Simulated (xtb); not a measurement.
# C$_{4}$H$_{8}$MnN$_{4}$ (charge +2): geometry relaxation (part 1 of 3)

- system: C$_{4}$H$_{8}$MnN$_{4}$, charge +2, multiplicity 6
- method: GFN2-xTB (xtb 6.7.1)

The geometry comes from this level: GFN2-xTB.

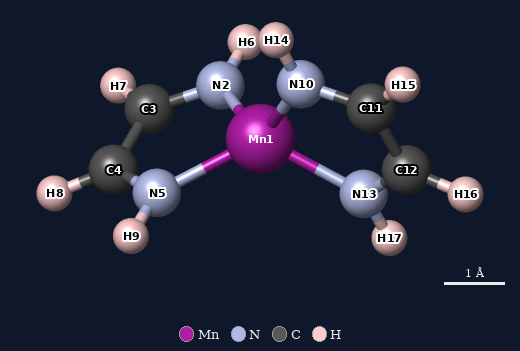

*The input geometry (ball-and-stick view, seen at a tilt; atoms are numbered from 1 in the order of the input). Sticks mark near contacts.*

Bond lengths as drawn: C–C 1.44 Å, C–H 1.09 Å, C–N 1.30 Å, H–N 1.03 Å and Mn–N 1.95 to 1.96 Å.

Input (mol.xyz)
```
17

Mn    -0.00679     0.00037     0.00913
N      0.47813     0.00141     1.90178
C      1.75979    -0.00144     2.11413
C      2.58249    -0.00621     0.93356
N      1.93823    -0.00699    -0.19447
H     -0.10317     0.00499     2.75114
H      2.20156    -0.00168     3.10674
H      3.66621    -0.01018     1.00509
H      2.53178    -0.00904    -1.03513
N     -1.21043     1.28059    -0.84675
C     -2.16734     0.72365    -1.52614
C     -2.16838    -0.71536    -1.52850
N     -1.21321    -1.27564    -0.84908
H     -1.21551     2.30956    -0.85159
H     -2.92573     1.28507    -2.06422
H     -2.92699    -1.27430    -2.06868
H     -1.22064    -2.30481    -0.85700
```

File .CHRG
```
2
```

File .UHF
```
5
```

Hardware: 1 thread of Intel Xeon @ 2.50GHz (Skylake/Cascade Lake), 189 GiB of memory available, shared host.

Launched with:
```bash
xtb mol.xyz --opt vtight | tee mol.out
```

What the program printed
```
* xtb version 6.7.1
   ID    Z sym.   atoms
    1   25 Mn     1
    2    7 N      2, 5, 10, 13
    3    6 C      3, 4, 11, 12
    4    1 H      6-9, 14-17

           -------------------------------------------------
          |                Calculation Setup                |
           -------------------------------------------------

          program call               : xtb mol.xyz --opt vtight
          coordinate file            : mol.xyz
          omp threads                :                     1

           -------------------------------------------------
          |                 G F N 2 - x T B                 |
           -------------------------------------------------

      * Hamiltonian:
        H0-scaling (s, p, d)           1.850000    2.230000    2.230000
        zeta-weighting                 0.500000
      * Dispersion:
        s8                             2.700000
        a1                             0.520000
        a2                             5.000000
        s9                             5.000000
      * Repulsion:
        kExp                           1.500000    1.000000
        rExp                           1.000000
      * Coulomb:
        alpha                          2.000000
        third order                    shell-resolved
        anisotropic                    true
        a3                             3.000000
        a5                             4.000000
        cn-shift                       1.200000
        cn-exp                         4.000000
        max-rad                        5.000000

          ...................................................
          :                      SETUP                      :
          :.................................................:
          :  # basis functions                  50          :
          :  # atomic orbitals                  49          :
          :  # shells                           27          :
          :  # electrons                        49          :
          :  max. iterations                   250          :
          :  Hamiltonian                  GFN2-xTB          :
          :  restarted?                      false          :
          :  GBSA solvation                  false          :
          :  PC potential                    false          :
          :  electronic temp.          300.0000000     K    :
          :  accuracy                    1.0000000          :
          :  -> integral cutoff          0.2500000E+02      :
          :  -> integral neglect         0.1000000E-07      :
          :  -> SCF convergence          0.1000000E-05 Eh   :
          :  -> wf. convergence          0.1000000E-03 e    :
          :  Broyden damping             0.4000000          :
          :  net charge                          2          :
          :  unpaired electrons                  5          :
          ...................................................

 iter      E             dE          RMSdq      gap      omega  full diag
   1    -25.9745457 -0.259745E+02  0.902E+00    2.32       0.0  T
   2    -26.1171341 -0.142588E+00  0.627E+00    1.32       1.0  T
   3    -26.3910812 -0.273947E+00  0.285E+00    1.77       1.0  T
   4    -26.4023898 -0.113086E-01  0.141E+00    1.84       1.0  T
   5    -26.3809102  0.214796E-01  0.141E+00    1.85       1.0  T
   6    -26.4044312 -0.235210E-01  0.328E-01    1.83       1.0  T
   7    -26.4054096 -0.978429E-03  0.783E-02    1.81       1.0  T
   8    -26.4054278 -0.182111E-04  0.330E-02    1.81       1.0  T
   9    -26.4054355 -0.770099E-05  0.121E-02    1.81       2.0  T
  10    -26.4054368 -0.126638E-05  0.430E-03    1.82       5.6  T
  11    -26.4054369 -0.926324E-07  0.193E-03    1.82      12.6  T
  12    -26.4054369 -0.193785E-07  0.625E-04    1.82      38.8  T
  13    -26.4054369  0.886061E-09  0.562E-04    1.82      43.2  T

   *** convergence criteria satisfied after 13 iterations ***

         #    Occupation            Energy/Eh            Energy/eV
      -------------------------------------------------------------
         1        2.0000           -1.0201566             -27.7599
       ...           ...                  ...                  ...
        21        2.0000           -0.7660894             -20.8464
        22        2.0000           -0.7646258             -20.8065
        23        1.0000           -0.7180658             -19.5396
        24        1.0000           -0.7098303             -19.3155
        25        1.0000           -0.7091059             -19.2958
        26        1.0000           -0.6970459             -18.9676
        27        1.0000           -0.6968671             -18.9627 (HOMO)
        28                         -0.6301652             -17.1477 (LUMO)
        29                         -0.6299657             -17.1422
        30                         -0.5306374             -14.4394
        31                         -0.5257891             -14.3074
        32                         -0.3125627              -8.5053
       ...                                ...                  ...
        49                          0.9755762              26.5468
      -------------------------------------------------------------
                  HL-Gap            0.0667019 Eh            1.8151 eV
             Fermi-level           -0.7023851 Eh          -19.1129 eV

 SCC (total)                   0 d,  0 h,  0 min,  0.085 sec
 SCC setup                      ...        0 min,  0.000 sec (  0.229%)
 Dispersion                     ...        0 min,  0.000 sec (  0.238%)
 classical contributions        ...        0 min,  0.000 sec (  0.057%)
 integral evaluation            ...        0 min,  0.008 sec (  9.883%)
 iterations                     ...        0 min,  0.046 sec ( 54.306%)
 molecular gradient             ...        0 min,  0.029 sec ( 34.282%)
 printout                       ...        0 min,  0.001 sec (  0.962%)

         :::::::::::::::::::::::::::::::::::::::::::::::::::::
         ::                     SUMMARY                     ::
         :::::::::::::::::::::::::::::::::::::::::::::::::::::
         :: total energy             -26.078963590661 Eh    ::
         :: gradient norm              0.005243779679 Eh/a0 ::
         :: HOMO-LUMO gap              1.815051583192 eV    ::
         ::.................................................::
         :: SCC energy               -26.405381940966 Eh    ::
         :: -> isotropic ES            0.334403786297 Eh    ::
         :: -> anisotropic ES         -0.028710546638 Eh    ::
         :: -> anisotropic XC          0.025447058141 Eh    ::
         :: -> dispersion             -0.009550449714 Eh    ::
         :: repulsion energy           0.326418350305 Eh    ::
         :: add. restraining           0.000000000000 Eh    ::
         :: total charge               2.000000000005 e     ::
         :::::::::::::::::::::::::::::::::::::::::::::::::::::

      -----------------------------------------------------------
     |                   =====================                   |
     |                        A N C O P T                        |
     |                   =====================                   |
     |               Approximate Normal Coordinate               |
     |                Rational Function Optimizer                |
      -----------------------------------------------------------
      -----------------------------------------------------------
     |                   =====================                   |
     |                        A N C O P T                        |
     |                   =====================                   |
     |               Approximate Normal Coordinate               |
     |                Rational Function Optimizer                |
      -----------------------------------------------------------

          ...................................................
          :                      SETUP                      :
          :.................................................:
          :   optimization level         verytight          :
          :   max. optcycles                   340          :
          :   ANC micro-cycles                  20          :
          :   degrees of freedom                45          :
          :.................................................:
          :   RF solver                   davidson          :
          :   write xtbopt.log                true          :
          :   linear?                        false          :
          :   energy convergence         0.1000000E-06 Eh   :
          :   grad. convergence          0.2000000E-03 Eh/α :
          :   maxmium RF displ.          1.0000000          :
          :   Hlow (freq-cutoff)         0.1000000E-01      :
          :   Hmax (freq-cutoff)         5.0000000          :
          :   S6 in model hess.         20.0000000          :
          ...................................................

generating ANC from exact Hessian ...
Using Lindh-Hessian (1995)
 Shifting diagonal of input Hessian by    8.1807570857076080E-003
 Lowest  eigenvalues of input Hessian
    0.000000    0.000000    0.000000    0.000000    0.000000    0.000000
    0.010000    0.010826    0.010829    0.016505    0.016531    0.027549
    0.028137    0.031849    0.037055    0.037095    0.069182    0.070748
 Highest eigenvalues
    1.591579    1.609549    1.963249    1.965106    2.013409    2.013486

........................................................................
.............................. CYCLE    1 ..............................
........................................................................

 iter      E             dE          RMSdq      gap      omega  full diag
   1    -26.4054369 -0.264054E+02  0.130E-04    1.82       0.0  T
   2    -26.4054369 -0.693134E-11  0.119E-04    1.82     203.0  T
   3    -26.4054369 -0.924949E-10  0.474E-05    1.82     511.8  T
     SCC iter.                  ...        0 min,  0.011 sec
     gradient                   ...        0 min,  0.022 sec
 * total energy  :   -26.0789636 Eh     change       -0.2862588E-08 Eh
   gradient norm :     0.0052471 Eh/α   predicted     0.0000000E+00 (-100.00%)
   displ. norm   :     0.0809390 α      lambda       -0.2833076E-03
   maximum displ.:     0.0758498 α      in ANC's #8, #26, #16, ...

........................................................................
.............................. CYCLE    2 ..............................
........................................................................

 iter      E             dE          RMSdq      gap      omega  full diag
   1    -26.4022749 -0.264023E+02  0.192E-01    1.79       0.0  T
   2    -26.4022721  0.285638E-05  0.420E-02    1.80       1.0  T
   3    -26.4022553  0.167617E-04  0.605E-02    1.80       1.0  T
   4    -26.4022944 -0.390990E-04  0.117E-02    1.80       2.1  T
   5    -26.4022945 -0.752288E-07  0.298E-03    1.80       8.1  T
   6    -26.4022945 -0.191836E-07  0.162E-03    1.80      15.0  T
   7    -26.4022945 -0.219737E-08  0.719E-04    1.80      33.7  T
   8    -26.4022945 -0.246100E-08  0.523E-04    1.80      46.3  T
     SCC iter.                  ...        0 min,  0.027 sec
     gradient                   ...        0 min,  0.028 sec
 * total energy  :   -26.0791806 Eh     change       -0.2170066E-03 Eh
   gradient norm :     0.0046981 Eh/α   predicted    -0.1425824E-03 ( -34.30%)
   displ. norm   :     0.1223409 α      lambda       -0.2668892E-03
   maximum displ.:     0.1115606 α      in ANC's #8, #14, #26, ...

........................................................................
.............................. CYCLE    3 ..............................
........................................................................

 iter      E             dE          RMSdq      gap      omega  full diag
   1    -26.3999088 -0.263999E+02  0.266E-01    1.76       0.0  T
   2    -26.3998641  0.446761E-04  0.921E-02    1.76       1.0  T
   3    -26.3998465  0.176382E-04  0.107E-01    1.76       1.0  T
   4    -26.3999699 -0.123368E-03  0.169E-02    1.76       1.4  T
   5    -26.3999697  0.196528E-06  0.509E-03    1.76       4.8  T
   6    -26.3999700 -0.283426E-06  0.207E-03    1.76      11.7  T
   7    -26.3999700 -0.104970E-07  0.860E-04    1.76      28.2  T
   8    -26.3999700 -0.745306E-08  0.533E-04    1.76      45.5  T
     SCC iter.                  ...        0 min,  0.023 sec
     gradient                   ...        0 min,  0.023 sec
 * total energy  :   -26.0793503 Eh     change       -0.1697085E-03 Eh
   gradient norm :     0.0054401 Eh/α   predicted    -0.1354423E-03 ( -20.19%)
   displ. norm   :     0.0648515 α      lambda       -0.8925026E-04
   maximum displ.:     0.0513697 α      in ANC's #8, #14, #26, ...

........................................................................
.............................. CYCLE    4 ..............................
........................................................................
```

Cost: the xtb run behind this (17 atoms in its input) took 0.71 s of wall time on one thread of Intel Xeon at 2.5 GHz (Skylake/Cascade Lake). The machine was shared with other jobs.
